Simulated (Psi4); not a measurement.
**Single-point calculation, with input and output: CH7BSi2**

- system: CH7BSi2
- method: PBE0/def2-SVP, RKS, dispersion D4 (Psi4 1.11)

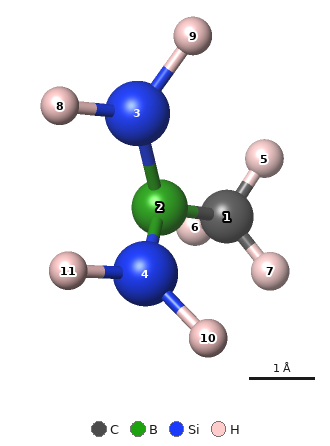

*The input geometry (ball-and-stick view, seen at a tilt; atoms are numbered from 1 in the order of the input).*

Bond lengths as drawn: B–C 1.57 Å, B–Si 1.91 Å, C–H 0.93 to 1.09 Å and H–Si 1.48 to 1.49 Å.

## The input (job.inp)
```
memory 1600 MB

molecule system {
  C
  B 1 1.56601
  Si 2 1.90671 1 130.23951
  Si 2 1.906658 1 130.23309 3 -120.77895
  H 1 1.092438 2 114.13197 4 -123.68006
  H 1 0.9338 5 106.23885 2 116.7456
  H 1 1.092336 6 106.24193 5 -116.19612
  H 3 1.481943 2 124.29123 1 165.73059
  H 3 1.489011 8 110.69604 4 -144.61722
  H 4 1.48898 2 124.93817 1 11.18595
  H 4 1.481994 10 110.70012 2 177.3169
  symmetry c1
}

set globals {
  basis def2-SVP
}

energy("pbe0-d4")
print_variables()
```

Machine: 1 thread of Intel Xeon (Sapphire Rapids), 32 GiB of memory available, shared host.

Launch command:
```bash
psi4 job.inp job.out -n 1
```

## The program's output
```
Psi4 1.11 release

   => Loading Basis Set <=

    Name: DEF2-SVP
    Role: ORBITAL
    Keyword: BASIS

   => PBE0-D4(BJ,EEQ)ATM: Empirical Dispersion <=

        a1 =       0.400856
        a2 =       5.029288
       alp =      16.000000
        s6 =       1.000000
        s8 =       1.200655
        s9 =       1.000000
        ga =       3.000000
        gc =       2.000000
        wf =       6.000000

         ---------------------------------------------------------
                                   SCF
                              RKS Reference
                        1 Threads,   1525 MiB Core
         ---------------------------------------------------------

  ==> Geometry <==

    Molecular point group: c1
    Full point group: C1

    Geometry (in Angstrom), charge = 0, multiplicity = 1:

       Center              X                  Y                   Z               Mass
    ------------   -----------------  -----------------  -----------------  -----------------
         C            0.447931462644     0.254549577678    -2.163194840626    12.000000000000
         B            0.447931462644     0.254549577678    -0.597184840626    11.009305360000
         SI           0.447931462644    -1.200938935858     0.634519755073    27.976926534650
         SI          -0.802632982555     0.999413025728     0.634323072920    27.976926534650
         H            0.498390177459    -0.741138373593    -2.609826910273     1.007825032230
         H            1.227122376273     0.697818520079    -2.424645801269     1.007825032230
         H           -0.382126823628     0.806698429309    -2.609661887483     1.007825032230
         H            0.749713308452    -1.071765943045     2.079648507371     1.007825032230
         H            0.212315708571    -2.625652023598     0.271433550191     1.007825032230
         H           -2.147587402010     1.524883343305     0.270949992833     1.007825032230
         H           -0.537986031201     1.191922527333     2.079732460937     1.007825032230

  Running in c1 symmetry.

  Rotational constants: A =      0.15091  B =      0.13584  C =      0.07506 [cm^-1]
  Rotational constants: A =   4524.08509  B =   4072.35450  C =   2250.10510 [MHz]
  Nuclear repulsion =  182.230382099326079

  Charge       = 0
  Multiplicity = 1
  Electrons    = 46
  Nalpha       = 23
  Nbeta        = 23

  ==> Algorithm <==

  SCF Algorithm Type is DF.
  DIIS enabled.
  MOM disabled.
  Fractional occupation disabled.
  Guess Type is SAD.
  Energy threshold   = 1.00e-06
  Density threshold  = 1.00e-06
  Integral threshold = 1.00e-12

  ==> Primary Basis <==

  Basis Set: DEF2-SVP
    Blend: DEF2-SVP
    Number of shells: 49
    Number of basis functions: 99
    Number of Cartesian functions: 103
    Spherical Harmonics?: true
    Max angular momentum: 2

  ==> DFT Potential <==

   => LibXC <=

    Version 7.1.2

   => Composite Functional: PBE0-D4BJEEQATM <=

    PBE0-d4bjeeqatm Hyb-GGA Exchange-Correlation Functional

    Deriv               =              1
    GGA                 =           TRUE
    Meta                =          FALSE

    Exchange Hybrid     =           TRUE
    MP2 Hybrid          =          FALSE

   => Exchange Functionals <=

    0.7500   Perdew, Burke & Ernzerhof

   => Exact (HF) Exchange <=

    0.2500               HF

   => Correlation Functionals <=

    1.0000   Perdew, Burke & Ernzerhof

   => LibXC Density Thresholds  <==

    XC_HYB_GGA_XC_PBEH:  1.00E-15

   => Molecular Quadrature <=

    Radial Scheme          =       TREUTLER
    Pruning Scheme         =           NONE
    Nuclear Scheme         =       TREUTLER

    Blocking Scheme        =         OCTREE
    BS radius alpha        =              1
    Pruning alpha          =              1
    Radial Points          =             75
    Spherical Points       =            302
    Total Points           =         235623
    Total Blocks           =           1828
    Max Points             =            255
    Max Functions          =             97
    Weights Tolerance      =       1.00E-15

   => Loading Basis Set <=

    Name: (DEF2-SVP AUX)
    Role: JKFIT
    Keyword: DF_BASIS_SCF

  ==> Integral Setup <==

  DFHelper Memory: AOs need 0.042 GiB; user supplied 0.610 GiB.
  SCF_SUBTYPE=INCORE selected. In-core MEM_DF algorithm will be used.
  Using in-core AOs.

  ==> MemDFJK: Density-Fitted J/K Matrices <==

    J tasked:                   Yes
    K tasked:                   Yes
    wK tasked:                   No
    Memory [MiB]:               624
    Algorithm:                 Core
    Schwarz Cutoff:           1E-12
    Mask sparsity (%):       2.4691
    Fitting Condition:        1E-10

   => Auxiliary Basis Set <=

  Basis Set: (DEF2-SVP AUX)
    Blend: DEF2-UNIVERSAL-JKFIT
    Number of shells: 168
    Number of basis functions: 532
    Number of Cartesian functions: 628
    Spherical Harmonics?: true
    Max angular momentum: 4

  Cached 100.0% of DFT collocation blocks in 0.508 [GiB].

  Minimum eigenvalue in the overlap matrix is 2.9325097710E-03.
  Reciprocal condition number of the overlap matrix is 5.0189412449E-04.
    Using symmetric orthogonalization.

  ==> Pre-Iterations <==

  SCF Guess: Superposition of Atomic Densities via on-the-fly atomic UHF (no occupation information).

   -------------------------
    Irrep   Nso     Nmo
   -------------------------
     A         99      99
   -------------------------
    Total      99      99
   -------------------------

  ==> Iterations <==

                           Total Energy        Delta E     RMS |[F,P]|

   @DF-RKS iter SAD:  -645.09373727838556   -6.45094e+02   0.00000e+00
   @DF-RKS iter   1:  -645.12275463658625   -2.90174e-02   7.77098e-03 ADIIS/DIIS
   @DF-RKS iter   2:  -644.70377791587987    4.18977e-01   1.04692e-02 ADIIS/DIIS
   @DF-RKS iter   3:  -645.49301392865368   -7.89236e-01   9.56340e-04 ADIIS/DIIS
   @DF-RKS iter   4:  -645.49723998322156   -4.22605e-03   6.96531e-04 ADIIS/DIIS
   @DF-RKS iter   5:  -645.50072315285638   -3.48317e-03   9.29026e-05 DIIS
   @DF-RKS iter   6:  -645.50077652675270   -5.33739e-05   3.49212e-05 DIIS
   @DF-RKS iter   7:  -645.50078597642073   -9.44967e-06   6.61414e-06 DIIS
   @DF-RKS iter   8:  -645.50078635504349   -3.78623e-07   1.67853e-06 DIIS
   @DF-RKS iter   9:  -645.50078637987326   -2.48298e-08   4.46006e-07 DIIS
  Energy and wave function converged.

  ==> Post-Iterations <==

   Electrons on quadrature grid:
      Ntotal   =   45.9999767300 ; deviation = -2.327e-05

    Orbital Energies [Eh]
    ---------------------

    Doubly Occupied:

       1A    -66.237659     2A    -66.237625     3A    -10.200977
       4A     -6.788440     5A     -5.333618     6A     -5.333599
       7A     -3.672756     8A     -3.672654     9A     -3.669614
      10A     -3.669561    11A     -3.668148    12A     -3.668097
      13A     -0.731408    14A     -0.606380    15A     -0.510145
      16A     -0.447593    17A     -0.429207    18A     -0.415291
      19A     -0.391103    20A     -0.351649    21A     -0.349432
      22A     -0.264802    23A     -0.239274

    Virtual:

      24A     -0.054093    25A     -0.036443    26A      0.027448
      27A      0.046411    28A      0.078091    29A      0.088303
      30A      0.106524    31A      0.130220    32A      0.146816
      33A      0.162619    34A      0.184189    35A      0.198267
      36A      0.238095    37A      0.263259    38A      0.266603
      39A      0.311911    40A      0.331056    41A      0.359684
      42A      0.369384    43A      0.369980    44A      0.419663
      45A      0.458406    46A      0.462000    47A      0.471481
      48A      0.503380    49A      0.520695    50A      0.526426
      51A      0.541356    52A      0.561165    53A      0.568382
      54A      0.587694    55A      0.607856    56A      0.651133
      57A      0.686372    58A      0.706547    59A      0.724775
      60A      0.729504    61A      0.768080    62A      0.777626
      63A      0.778526    64A      0.873732    65A      0.889792
      66A      0.918450    67A      0.926739    68A      1.027040
      69A      1.108894    70A      1.142174    71A      1.328610
      72A      1.369980    73A      1.441331    74A      1.495353
      75A      1.533530    76A      1.539187    77A      1.553103
      78A      1.574708    79A      1.583103    80A      1.596233
      81A      1.597130    82A      1.640496    83A      1.767799
      84A      1.776705    85A      1.830415    86A      1.898206
      87A      1.950423    88A      2.016762    89A      2.062148
      90A      2.150576    91A      2.174946    92A      2.239204
      93A      2.256836    94A      2.457136    95A      2.575588
      96A      2.617293    97A      2.821007    98A      2.990523
      99A      3.348718

    Final Occupation by Irrep:
              A
    DOCC [    23 ]
    NA   [    23 ]
    NB   [    23 ]

  @DF-RKS Final Energy:  -645.50078637987326

   => Energetics <=

    Nuclear Repulsion Energy =            182.2303820993260786
    One-Electron Energy =               -1252.9031042549679569
    Two-Electron Energy =                 465.7125157595885980
    DFT Exchange-Correlation Energy =     -40.5329936532339445
    Empirical Dispersion Energy =          -0.0075863305860377
    VV10 Nonlocal Energy =                  0.0000000000000000
    Total Energy =                       -645.5007863798732615

Computation Completed

Properties will be evaluated at   0.000000,   0.000000,   0.000000 [a0]

Properties computed using the SCF density matrix

 Multipole Moments:

 ------------------------------------------------------------------------------------
     Multipole            Electronic (a.u.)      Nuclear  (a.u.)        Total (a.u.)
 ------------------------------------------------------------------------------------

 L = 1.  Multiply by 2.5417464519 to convert [e a0] to [Debye]
 Dipole X            :          0.7711035           -0.7912923           -0.0201888
 Dipole Y            :          0.4397781           -0.4507959           -0.0110178
 Dipole Z            :          2.0766861           -2.1612113           -0.0845252
 Magnitude           :                                                    0.0875984

 ------------------------------------------------------------------------------------

	total time  =          8 seconds =       0.13 minutes

  Variable Map:
  ----------------------------------------------------------------------------
  "CURRENT ENERGY"                                  =>    -645.500786379873
  "CURRENT REFERENCE ENERGY"                        =>    -645.500786379873
  "DD SOLVATION ENERGY"                             =>       0.000000000000
  "DFT FUNCTIONAL TOTAL ENERGY"                     =>    -645.493200049287
  "DFT TOTAL ENERGY"                                =>    -645.500786379873
  "DFT VV10 ENERGY"                                 =>       0.000000000000
  "DFT XC ENERGY"                                   =>     -40.532993653234
  "DISPERSION CORRECTION ENERGY"                    =>      -0.007586330586
  "GRID ELECTRONS ALPHA"                            =>      22.999988364980
  "GRID ELECTRONS BETA"                             =>      22.999988364980
  "GRID ELECTRONS TOTAL"                            =>      45.999976729959
  "NUCLEAR REPULSION ENERGY"                        =>     182.230382099326
  "ONE-ELECTRON ENERGY"                             =>   -1252.903104254968
  "PBE0-D4(BJ,EEQ)ATM DISPERSION CORRECTION ENERGY" =>      -0.007586330586
  "PCM POLARIZATION ENERGY"                         =>       0.000000000000
  "PE ENERGY"                                       =>       0.000000000000
  "SCF ITERATION ENERGY"                            =>    -645.500786379873
  "SCF ITERATIONS"                                  =>       9.000000000000
  "SCF TOTAL ENERGY"                                =>    -645.500786379873
  "TWO-ELECTRON ENERGY"                             =>     465.712515759589
  "XC GRID RADIAL POINTS"                           =>      75.000000000000
  "XC GRID SPHERICAL POINTS"                        =>     302.000000000000
  "XC GRID TOTAL POINTS"                            =>  235623.000000000000

  Array Variable Map:
  ----------------------------------------------------------------------------
  "CURRENT DIPOLE"                                  =>      -0.020188802240 ... -0.084525165440 1 by 3
  "SCF DIPOLE"                                      =>      -0.020188802240 ... -0.084525165440 1 by 3
  "SCF TOTAL ENERGIES"                              =>    -645.093737278386 ... -645.500786379873 1 by 10

    Psi4 run time: 0:00:08.34
```

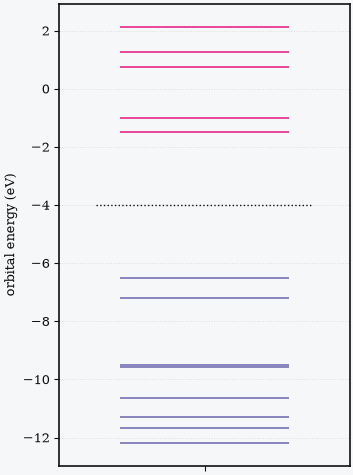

*Orbital energies near the frontier; the dotted line parts filled from empty levels, and levels within 0.02 eV of each other stand side by side.*

Highest filled −6.51 eV, lowest empty −1.47 eV, 5.04 eV apart.

## Key numbers

```json
{"quantity": "outcome", "value": "converged"}
{"quantity": "total energy", "value": "−645.500786 hartree"}
{"quantity": "dispersion energy", "value": "−0.007586 hartree"}
{"quantity": "basis functions", "value": "99"}
{"quantity": "HOMO", "value": "−6.51 eV"}
{"quantity": "LUMO", "value": "−1.47 eV"}
{"quantity": "dipole moment", "value": "0.22 D"}
{"quantity": "wall time", "value": "9.6 s"}
{"quantity": "peak memory", "value": "0.79 GiB"}
```
